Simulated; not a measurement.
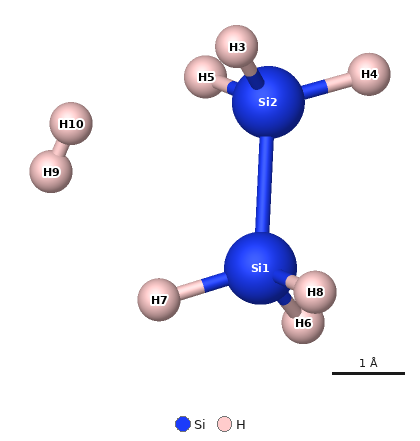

Fig. 1: The starting structure (ball-and-stick view, seen at a tilt; atoms are numbered from 1 in the order of the input).

**Si2H8: nudged elastic band**

Si2H8, computed with RKS B3LYP-D4/def2-SVP.

It belongs to a series of runs on one base structure; here: band between the two ends. Figures and captions count atoms from 1; the log counts them from 0 in places.

The input:
```yaml
crystal:
  periodic: [false, false, false]
  atoms:
    - { symbol: Si, position_ang: [0.428977, -0.159303, 0.088739] }
    - { symbol: Si, position_ang: [0.324144, -0.121565, 2.438794] }
    - { symbol: H, position_ang: [-0.989032, -0.642984, 2.920624] }
    - { symbol: H, position_ang: [1.410136, -0.972946, 3.010824] }
    - { symbol: H, position_ang: [0.498265, 1.274201, 2.940819] }
    - { symbol: H, position_ang: [1.801245, 0.213492, -0.36875] }
    - { symbol: H, position_ang: [-0.544659, 0.807028, -0.499836] }
    - { symbol: H, position_ang: [0.112449, -1.527447, -0.420007] }
    - { symbol: H, position_ang: [-3.029433, 0.767587, 0.799879] }
    - { symbol: H, position_ang: [-3.144894, 0.361937, 1.432316] }
basis:
  gaussian: { orbitals: def2-SVP }
hamiltonian:
  xc: b3lyp
  dispersion: d4
neb:
  order_check: false
  images: 7
  f_tol: 0.05
  max_iterations: 60
  final_atoms:
    - { symbol: Si, position_ang: [-0.40314731, 0.20475233, -0.76834759] }
    - { symbol: Si, position_ang: [-0.22310278, -0.2054114, 3.23750265] }
    - { symbol: H, position_ang: [-0.6498272, -0.61555211, 4.6054849] }
    - { symbol: H, position_ang: [0.7910018, -1.16686128, 2.72117311] }
    - { symbol: H, position_ang: [0.36409842, 1.16301246, 3.28596545] }
    - { symbol: H, position_ang: [0.52588462, 0.8448176, 0.20676729] }
    - { symbol: H, position_ang: [0.0475976, 0.51788013, -2.1560941] }
    - { symbol: H, position_ang: [-0.39667495, -1.27113583, -0.56183996] }
    - { symbol: H, position_ang: [-1.78133603, 0.73317167, -0.56139989] }
    - { symbol: H, position_ang: [-1.40729617, -0.20467357, 2.33419015] }
  initial_path:
    images:
      - { positions_ang: [[0.428977, -0.159303, 0.088739], [0.324144, -0.121565, 2.438794], [-0.989032, -0.642984, 2.920624], [1.410136, -0.972946, 3.010824], [0.498265, 1.274201, 2.940819], [1.801245, 0.213492, -0.36875], [-0.544659, 0.807028, -0.499836], [0.112449, -1.527447, -0.420007], [-3.029433, 0.767587, 0.799879], [-3.144894, 0.361937, 1.432316]] }
      - { positions_ang: [[0.32368218, -0.11843508, 0.06705741], [0.24098125, -0.0901713, 2.47208573], [-1.07201094, -0.5872032, 2.95322248], [1.31013006, -0.95922255, 3.02456206], [0.44270825, 1.29311374, 2.97092905], [1.69781802, 0.16566494, -0.39542311], [-0.58157138, 0.90189942, -0.49701844], [-0.08095871, -1.444606, -0.43713415], [-2.68851155, 0.57126941, 0.73651047], [-2.72506918, 0.26769062, 1.4486105]] }
      - { positions_ang: [[0.21838736, -0.07756717, 0.04537583], [0.15781851, -0.05877761, 2.50537746], [-1.15498989, -0.5314224, 2.98582096], [1.21012413, -0.9454991, 3.03830011], [0.3871515, 1.31202648, 3.0010391], [1.59439105, 0.11783789, -0.42209622], [-0.61848377, 0.99677084, -0.49420089], [-0.27436643, -1.361765, -0.4542613], [-2.34759011, 0.37495182, 0.67314194], [-2.30524436, 0.17344425, 1.464905]] }
      - { positions_ang: [[0.11309254, -0.03669925, 0.02369424], [0.07465576, -0.02738391, 2.53866919], [-1.23796883, -0.4756416, 3.01841944], [1.11011819, -0.93177565, 3.05203817], [0.33159476, 1.33093922, 3.03114915], [1.49096407, 0.07001083, -0.44876933], [-0.65539615, 1.09164226, -0.49138333], [-0.46777414, -1.278924, -0.47138844], [-2.00666866, 0.17863423, 0.60977341], [-1.88541954, 0.07919787, 1.4811995]] }
      - { positions_ang: [[0.00779772, 0.00416867, 0.00201265], [-0.00850699, 0.00400979, 2.57196092], [-1.32094777, -0.4198608, 3.05101792], [1.01011225, -0.9180522, 3.06577623], [0.27603801, 1.34985196, 3.0612592], [1.3875371, 0.02218378, -0.47544244], [-0.69230853, 1.18651368, -0.48856577], [-0.66118186, -1.196083, -0.48851559], [-1.66574721, -0.01768336, 0.54640488], [-1.46559472, -0.0150485, 1.497494]] }
      - { positions_ang: [[-0.09493854, 0.05431458, -0.19057741], [-0.06215593, -0.04834551, 2.73834636], [-1.15316763, -0.46878362, 3.43963467], [0.95533464, -0.98025447, 2.97962545], [0.29805311, 1.30314208, 3.11743576], [1.17212398, 0.22784223, -0.30489001], [-0.507332, 1.01935529, -0.90544785], [-0.59505513, -1.21484621, -0.50684668], [-1.69464442, 0.1700304, 0.26945369], [-1.45102008, -0.06245477, 1.70666804]] }
      - { positions_ang: [[-0.1976748, 0.1044605, -0.38316747], [-0.11580488, -0.10070081, 2.90473179], [-0.98538748, -0.51770645, 3.82825141], [0.90055703, -1.04245674, 2.89347467], [0.32006821, 1.25643221, 3.17361232], [0.95671086, 0.43350069, -0.13433758], [-0.32235547, 0.85219691, -1.32232994], [-0.5289284, -1.23360942, -0.52517778], [-1.72354162, 0.35774415, -0.0074975], [-1.43644544, -0.10986104, 1.91584208]] }
      - { positions_ang: [[-0.30041105, 0.15460641, -0.57575753], [-0.16945383, -0.1530561, 3.07111722], [-0.81760734, -0.56662928, 4.21686816], [0.84577941, -1.10465901, 2.80732389], [0.34208331, 1.20972233, 3.22978888], [0.74129774, 0.63915915, 0.03621486], [-0.13737893, 0.68503852, -1.73921202], [-0.46280168, -1.25237262, -0.54350887], [-1.75243883, 0.54545791, -0.2844487], [-1.4218708, -0.1572673, 2.12501611]] }
      - { positions_ang: [[-0.40314731, 0.20475233, -0.76834759], [-0.22310278, -0.2054114, 3.23750265], [-0.6498272, -0.61555211, 4.6054849], [0.7910018, -1.16686128, 2.72117311], [0.36409842, 1.16301246, 3.28596545], [0.52588462, 0.8448176, 0.20676729], [0.0475976, 0.51788013, -2.1560941], [-0.39667495, -1.27113583, -0.56183996], [-1.78133603, 0.73317167, -0.56139989], [-1.40729617, -0.20467357, 2.33419015]] }
```

Machine: 1 thread of Intel Xeon (Granite Rapids), 32 GiB of memory available, shared host.

Launched with:
```bash
dft run input.yaml --threads 1 --pin off --max-ram 2048MiB --backend cpu --events-out ev --progress --plain --runs-dir out
```

The program's output:
```
Engine: dft, x86_64-unknown-linux-gnu
Functional definition: B3LYP
  parameter a0 = 0.2
  parameter ax = 0.72
  parameter ac = 0.81
  exchange = (1 - a0 - ax)*slater_x + ax*b88_x + a0*exact_x
  correlation = (1 - ac)*vwn_rpa_c + ac*lyp_c
788 factors; integrals over basis functions are off by at most 2.8e-4 eV
mean field evaluation 1: about -15880.2453 eV, gradient 1.1e1 eV
mean field evaluation 2: about -15880.7431 eV, gradient 3.1e0 eV
mean field evaluation 4: about -15880.7837 eV, gradient 9.3e-2 eV
mean field evaluation 8: about -15880.7816 eV, gradient 6.7e-5 eV
mean field -15880.78157308 eV, -583.6079584305 hartree, gradient 6.4e-5 eV, S^2 0.000000; 0 other end points of the search recorded, 0 dependent functions left out
the calculation of the forces begins
reference -15880.78184246 eV, -583.6079683298 hartree; 18, 18 occupied and 58, 58 virtual orbitals, 788 factors
788 factors; integrals over basis functions are off by at most 9.2e-4 eV
mean field evaluation 16: about -15881.1164 eV, gradient 1.2e-3 eV
mean field -15881.11642853 eV, -583.6202641410 hartree, gradient 2.1e-5 eV, S^2 0.000000; 0 other end points of the search recorded, 0 dependent functions left out
[... from here on the field's lines of each further geometry are left out, up to the last ...]
NEB iter   1: max|band force component| = 8.783e0 eV/Å  barrier→ = 6.4336 eV  barrier← = 6.7354 eV  Δτ_max = 0.2000 Å  (180 SCF iters)
NEB iter   2: max|band force component| = 3.958e0 eV/Å  barrier→ = 3.8746 eV  barrier← = 4.1763 eV  Δτ_max = 0.2000 Å  (158 SCF iters)
NEB iter   3: max|band force component| = 1.059e0 eV/Å  barrier→ = 2.2987 eV  barrier← = 2.6004 eV  Δτ_max = 0.2000 Å  (150 SCF iters)
NEB iter   4: max|band force component| = 8.695e-1 eV/Å  barrier→ = 2.8342 eV  barrier← = 3.1360 eV  Δτ_max = 0.1991 Å  (146 SCF iters)
NEB iter   5: max|band force component| = 8.017e-1 eV/Å  barrier→ = 3.3506 eV  barrier← = 3.6524 eV  Δτ_max = 0.2000 Å  (145 SCF iters)
NEB iter   6: max|band force component| = 8.877e-1 eV/Å  barrier→ = 3.5905 eV  barrier← = 3.8923 eV  Δτ_max = 0.1019 Å  (148 SCF iters)
NEB iter   7: max|band force component| = 7.638e-1 eV/Å  barrier→ = 3.4016 eV  barrier← = 3.7033 eV  Δτ_max = 0.1013 Å  (141 SCF iters)
NEB iter   8: max|band force component| = 1.060e0 eV/Å  barrier→ = 3.2039 eV  barrier← = 3.5057 eV  Δτ_max = 0.0436 Å  (141 SCF iters)
NEB iter   9: max|band force component| = 1.129e0 eV/Å  barrier→ = 3.1128 eV  barrier← = 3.4145 eV  Δτ_max = 0.2000 Å  (137 SCF iters)
NEB iter  10: max|band force component| = 1.276e0 eV/Å  barrier→ = 2.7306 eV  barrier← = 3.0324 eV  Δτ_max = 0.2000 Å  (139 SCF iters)
NEB iter  11: max|band force component| = 2.186e0 eV/Å  barrier→ = 2.6877 eV  barrier← = 2.9894 eV  Δτ_max = 0.1001 Å  (142 SCF iters)
NEB iter  12: max|band force component| = 1.110e0 eV/Å  barrier→ = 2.4296 eV  barrier← = 2.7313 eV  CI = image 4  Δτ_max = 0.2000 Å  (137 SCF iters)
NEB iter  13: max|band force component| = 1.364e0 eV/Å  barrier→ = 3.0481 eV  barrier← = 3.3498 eV  CI = image 4  Δτ_max = 0.0999 Å  (144 SCF iters)
NEB iter  14: max|band force component| = 9.040e-1 eV/Å  barrier→ = 3.1357 eV  barrier← = 3.4374 eV  CI = image 4  Δτ_max = 0.0881 Å  (141 SCF iters)
NEB iter  15: max|band force component| = 3.977e-1 eV/Å  barrier→ = 3.0782 eV  barrier← = 3.3799 eV  CI = image 4  Δτ_max = 0.0977 Å  (136 SCF iters)
NEB iter  16: max|band force component| = 3.293e-1 eV/Å  barrier→ = 3.0529 eV  barrier← = 3.3547 eV  CI = image 4  Δτ_max = 0.0750 Å  (136 SCF iters)
NEB iter  17: max|band force component| = 2.104e-1 eV/Å  barrier→ = 3.0496 eV  barrier← = 3.3513 eV  CI = image 4  Δτ_max = 0.0952 Å  (134 SCF iters)
NEB iter  18: max|band force component| = 1.549e-1 eV/Å  barrier→ = 3.0484 eV  barrier← = 3.3501 eV  CI = image 4  Δτ_max = 0.0523 Å  (135 SCF iters)
NEB iter  19: max|band force component| = 9.604e-2 eV/Å  barrier→ = 3.0457 eV  barrier← = 3.3474 eV  CI = image 4  Δτ_max = 0.0486 Å  (135 SCF iters)
NEB iter  20: max|band force component| = 9.763e-2 eV/Å  barrier→ = 3.0455 eV  barrier← = 3.3473 eV  CI = image 4  Δτ_max = 0.0243 Å  (135 SCF iters)
the calculation of the forces begins
reference -15881.11464092 eV, -583.6201984477 hartree; 18, 18 occupied and 58, 58 virtual orbitals, 788 factors
790 factors; integrals over basis functions are off by at most 9.2e-4 eV
mean field -15877.70493755 eV, -583.4948941598 hartree, gradient 6.3e-6 eV, S^2 0.000000; 1 other end points of the search recorded, 0 dependent functions left out
the calculation of the forces begins
reference -15877.70520989 eV, -583.4949041683 hartree; 18, 18 occupied and 58, 58 virtual orbitals, 790 factors
NEB iter  21: max|band force component| = 3.516e-2 eV/Å  barrier→ = 3.0447 eV  barrier← = 3.3465 eV  CI = image 4  Δτ_max = 0.0000 Å  (273 SCF iters)
```

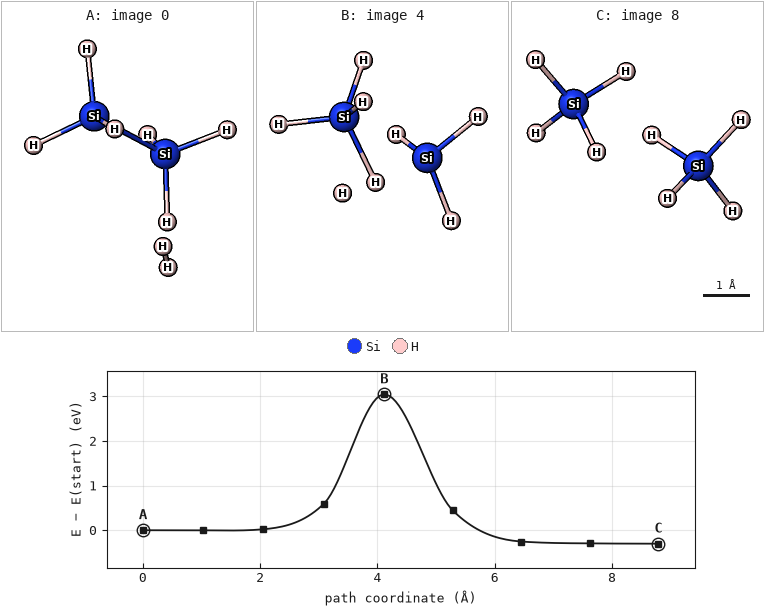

Fig. 2: Images of the last band (counted from 0; ball-and-stick, seen at a tilt) above the energy along the path; the line is a cubic interpolation that uses the forces. The highest image is number 4, 3.045 eV above the start and 3.346 eV above the end (the climbing image); the end lies 0.302 eV below the start. The path is 8.79 Å long. The band converged in 21 iterations.

```
Total energy: -15877.98333614 eV, -583.5051251195 hartree
Atom 0 at    -0.289272     0.035968    -0.021870 Å, force    -0.010117     0.000438     0.018488 eV/Å
Atom 1 at    -0.091977    -0.012098     2.670331 Å, force     0.011112    -0.002597    -0.003122 eV/Å
Atom 2 at    -1.137506    -0.188801     3.728115 Å, force    -0.007273     0.002664     0.000136 eV/Å
Atom 3 at     0.903840    -1.118667     2.754461 Å, force    -0.000241     0.001106     0.000194 eV/Å
Atom 4 at     0.586308     1.304251     2.844662 Å, force     0.001483    -0.000159    -0.001020 eV/Å
Atom 5 at     1.203293     0.215936     0.266251 Å, force    -0.016997    -0.000564    -0.001054 eV/Å
Atom 6 at    -0.642925     1.308473    -0.717974 Å, force     0.004215    -0.001171     0.002954 eV/Å
Atom 7 at    -0.341841    -1.287087    -0.708010 Å, force     0.006073    -0.001564    -0.004124 eV/Å
Atom 8 at    -1.997804    -0.156556     0.296666 Å, force     0.009438     0.001123     0.013342 eV/Å
Atom 9 at    -1.324918    -0.101418     1.230772 Å, force     0.002309     0.000722    -0.025793 eV/Å
Dipole moment:    -0.030024    -0.004132     0.036583 e Å
this run last wrote the band of iteration 21 to [file]
```

The last band as extended XYZ (Å, eV, eV/Å):
```
10
Properties=species:S:1:pos:R:3:forces:R:3 image=0 energy=-15881.02781
Si    0.4290   -0.1593    0.0887   -0.0034  -0.0054  -0.0214
Si    0.3241   -0.1216    2.4388    0.0040   0.0020   0.0214
H    -0.9890   -0.6430    2.9206    0.0053   0.0027  -0.0108
H     1.4101   -0.9729    3.0108   -0.0032   0.0041  -0.0070
H     0.4983    1.2742    2.9408   -0.0007  -0.0048  -0.0032
H     1.8012    0.2135   -0.3688   -0.0047  -0.0019   0.0106
H    -0.5447    0.8070   -0.4998    0.0018  -0.0033   0.0067
H     0.1124   -1.5274   -0.4200    0.0014   0.0062   0.0038
H    -3.0294    0.7676    0.7999    0.0013   0.0047  -0.0115
H    -3.1449    0.3619    1.4323   -0.0017  -0.0043   0.0114
10
Properties=species:S:1:pos:R:3:forces:R:3 image=1 energy=-15881.02977
Si    0.4038   -0.0495    0.1530    0.0012   0.0038   0.0028
Si    0.4268   -0.0486    2.5055   -0.0081   0.0008  -0.0016
H    -0.9426   -0.3093    3.0392   -0.0039   0.0028   0.0048
H     1.3465   -1.1105    3.0118   -0.0029  -0.0036  -0.0030
H     0.8967    1.2728    3.0178    0.0013   0.0013  -0.0014
H     1.7962    0.0924   -0.3672    0.0022   0.0020  -0.0043
H    -0.4161    1.0858   -0.3628   -0.0034   0.0014   0.0019
H    -0.1696   -1.3288   -0.3592   -0.0035  -0.0048   0.0000
H    -3.2383    0.3461    0.5024    0.0084  -0.0027   0.0004
H    -3.2364    0.0495    1.2029    0.0087  -0.0009   0.0003
10
Properties=species:S:1:pos:R:3:forces:R:3 image=2 energy=-15881.00595
Si    0.2466    0.0342    0.1558    0.0250  -0.0016   0.0200
Si    0.2787    0.0120    2.5118    0.0213   0.0052  -0.0155
H    -1.0771   -0.0962    3.1280   -0.0002   0.0016  -0.0471
H     1.0940   -1.1513    2.9703    0.0179  -0.0012   0.0212
H     0.9155    1.2709    2.9999    0.0165   0.0008   0.0204
H     1.6642    0.1099   -0.3037    0.0338   0.0007  -0.0362
H    -0.4899    1.2164   -0.3787    0.0118   0.0043   0.0214
H    -0.3681   -1.2081   -0.3961    0.0135  -0.0031   0.0152
H    -2.7814   -0.0697    0.4588   -0.0676  -0.0004  -0.0402
H    -2.6153   -0.1182    1.1974   -0.0720  -0.0063   0.0408
10
Properties=species:S:1:pos:R:3:forces:R:3 image=3 energy=-15880.43487
Si    0.0220    0.0477    0.1465    0.4359   0.0305   0.2098
Si    0.0752    0.0106    2.5401    0.1908   0.0251  -0.1548
H    -1.1148   -0.1385    3.4482   -0.0356   0.0096  -0.3840
H     0.9868   -1.1340    2.8256    0.1075   0.0076   0.1111
H     0.7348    1.3000    2.8935    0.1033   0.0078   0.1019
H     1.4901    0.1857   -0.0042    0.3877   0.0267  -0.3023
H    -0.6196    1.2187   -0.5357    0.0343  -0.1061   0.2371
H    -0.4003   -1.2173   -0.5374    0.0207   0.1060   0.2028
H    -2.3561   -0.1492    0.4589   -0.4381  -0.0405   0.1636
H    -1.9508   -0.1237    1.1078   -0.8064  -0.0668  -0.1852
10
Properties=species:S:1:pos:R:3:forces:R:3 image=4 energy=-15877.98306
Si   -0.2893    0.0360   -0.0219   -0.0101   0.0004   0.0185
Si   -0.0920   -0.0121    2.6703    0.0111  -0.0026  -0.0031
H    -1.1375   -0.1888    3.7281   -0.0073   0.0027   0.0001
H     0.9038   -1.1187    2.7545   -0.0002   0.0011   0.0002
H     0.5863    1.3043    2.8447    0.0015  -0.0002  -0.0010
H     1.2033    0.2159    0.2663   -0.0170  -0.0006  -0.0011
H    -0.6429    1.3085   -0.7180    0.0042  -0.0012   0.0030
H    -0.3418   -1.2871   -0.7080    0.0061  -0.0016  -0.0041
H    -1.9978   -0.1566    0.2967    0.0094   0.0011   0.0133
H    -1.3249   -0.1014    1.2308    0.0023   0.0007  -0.0258
10
Properties=species:S:1:pos:R:3:forces:R:3 image=5 energy=-15880.58284
Si   -0.4054    0.0418   -0.4108   -0.1708  -0.0073  -0.4845
Si   -0.1974   -0.0395    2.9074   -0.1019  -0.0202   0.3008
H    -1.0474   -0.2059    4.1052    0.1288  -0.0023   0.4751
H     0.8311   -1.1149    2.7967   -0.0725  -0.0138   0.0420
H     0.4932    1.2840    2.8907   -0.0791  -0.0218   0.0413
H     0.8447    0.2061    0.4071   -0.4215  -0.0285   0.1663
H    -0.5033    1.3055   -1.1772    0.1555  -0.0005  -0.5520
H    -0.2090   -1.2483   -1.1168    0.1321   0.0466  -0.4917
H    -1.7801   -0.1013    0.1577    0.2512   0.0737  -0.1506
H    -1.1592   -0.1275    1.7834    0.1782  -0.0259   0.6534
10
Properties=species:S:1:pos:R:3:forces:R:3 image=6 energy=-15881.28133
Si   -0.3846    0.0686   -0.7315   -0.0061  -0.0024  -0.0361
Si   -0.2415   -0.0682    3.1999   -0.0139  -0.0027   0.0244
H    -0.7512   -0.2004    4.5924    0.0340   0.0004   0.0631
H     0.7518   -1.1432    2.9187   -0.0050  -0.0050   0.0154
H     0.4067    1.2621    3.0209   -0.0107  -0.0009   0.0154
H     0.6601    0.2272    0.3192   -0.0160   0.0050  -0.0043
H    -0.3274    1.2394   -1.6492    0.0188   0.0001  -0.0620
H    -0.1280   -1.1941   -1.4788    0.0120   0.0044  -0.0469
H    -1.7333    0.0017   -0.1063    0.0066   0.0100  -0.0313
H    -1.3854   -0.1930    2.2581   -0.0197  -0.0091   0.0621
10
Properties=species:S:1:pos:R:3:forces:R:3 image=7 energy=-15881.32278
Si   -0.3782    0.1621   -0.8145    0.0036   0.0001  -0.0017
Si   -0.2490   -0.1614    3.2826    0.0023  -0.0006   0.0040
H    -0.6593   -0.3473    4.7038    0.0019  -0.0019   0.0003
H     0.9206   -1.0348    2.9837    0.0017   0.0013   0.0014
H     0.1199    1.2638    3.0533   -0.0031  -0.0012   0.0010
H     0.6713    0.3267    0.2311   -0.0024   0.0036  -0.0022
H     0.0052    0.9436   -2.0244    0.0029  -0.0044  -0.0049
H    -0.4982   -1.2806   -1.1688   -0.0024   0.0001   0.0045
H    -1.6819    0.6581   -0.2928   -0.0024   0.0076  -0.0033
H    -1.3834   -0.5301    2.3894   -0.0020  -0.0047   0.0008
10
Properties=species:S:1:pos:R:3:forces:R:3 image=8 energy=-15881.32954
Si   -0.4031    0.2048   -0.7683    0.0020   0.0115  -0.0196
Si   -0.2231   -0.2054    3.2375    0.0121   0.0024   0.0085
H    -0.6498   -0.6156    4.6055    0.0038  -0.0016   0.0059
H     0.7910   -1.1669    2.7212    0.0026  -0.0006   0.0000
H     0.3641    1.1630    3.2860   -0.0009  -0.0009   0.0019
H     0.5259    0.8448    0.2068   -0.0055  -0.0045  -0.0051
H     0.0476    0.5179   -2.1561   -0.0071  -0.0099   0.0247
H    -0.3967   -1.2711   -0.5618   -0.0007   0.0079   0.0000
H    -1.7813    0.7332   -0.5614    0.0118  -0.0037  -0.0009
H    -1.4073   -0.2047    2.3342   -0.0182  -0.0006  -0.0154
```

Key numbers:

```tsv
quantity	value
outcome	converged
highest image above the start	3.045 eV
highest image above the end	3.346 eV
wall time	2.7 min
peak memory	0.18 GiB
```

Remarks:

Whether the highest image is a saddle point, and of what order, was not checked.
